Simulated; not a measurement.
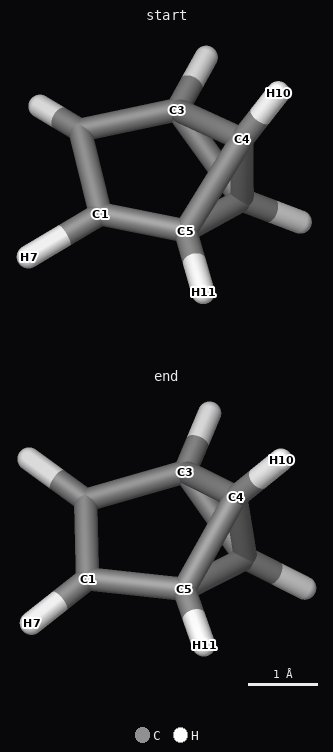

The structure of C₆H₆ before (top) and after (bottom) a relaxation, at one scale.

A stick model, seen at a tilt.

Computed with RKS wPBEh/def2-SVP.

Input
```yaml
crystal:
  periodic: [false, false, false]
  atoms:
    - {symbol: C, position_ang: [-0.528150, -0.987761, -0.593966]}
    - {symbol: C, position_ang: [-0.005589, -1.404556, 0.723969]}
    - {symbol: C, position_ang: [0.457595, -0.057814, 0.946945]}
    - {symbol: C, position_ang: [0.986039, 0.828134, -0.390638]}
    - {symbol: C, position_ang: [-0.419998, 0.249778, -0.863257]}
    - {symbol: C, position_ang: [-0.427567, 1.065476, 0.200897]}
    - {symbol: H, position_ang: [-1.068549, -1.945235, -1.187376]}
    - {symbol: H, position_ang: [-0.096620, -1.987602, 1.332951]}
    - {symbol: H, position_ang: [0.816057, 0.290766, 1.895281]}
    - {symbol: H, position_ang: [1.863650, 1.210722, -0.371288]}
    - {symbol: H, position_ang: [-0.632447, 0.569649, -2.088117]}
    - {symbol: H, position_ang: [-0.847119, 1.988532, 0.504477]}
basis:
  gaussian: {orbitals: def2-SVP, point_charges: [{charge: -1.00, position_ang: [6.573, -0.966, 0.822]}]}
hamiltonian: {xc: {name: wPBEh}}
scf: {lower_state_search: light}
relax: {f_tol: 0.0001, max_steps: 3}
output: {forces: true}
```

Run as
```bash
dft run in.yaml --threads 4 --pin off --events-out ev --progress --plain --max-ram 10444MiB
```

Q: Describe what moved and what it gained.

A: The relaxation stopped without meeting its thresholds, so the last structure isn't shown to be converged. The input was poor on purpose: steps. After 2 geometry steps the energy has fallen by 661.3 kJ/mol. The largest force component goes from 19 to 1.4 eV/Å. The atom that moves furthest after the best rigid fit is H8 (0.23 Å). Largest moves by element: H 0.23 Å, C 0.21 Å. Among the contacts that change: C2–H8 0.848 → 1.082 Å, C1–C5 1.271 → 1.466 Å, C5–H11 1.284 → 1.101 Å, C5–C6 1.341 → 1.508 Å. Among the angles between lasting bonds that change: C5–C4–H10 163.8° → 137.3°, C2–C1–H7 111.1° → 131.0°, C3–C4–H10 118.7° → 134.8°. The run took 4.7 s on 4 threads of Arm Neoverse V2 (shared host).
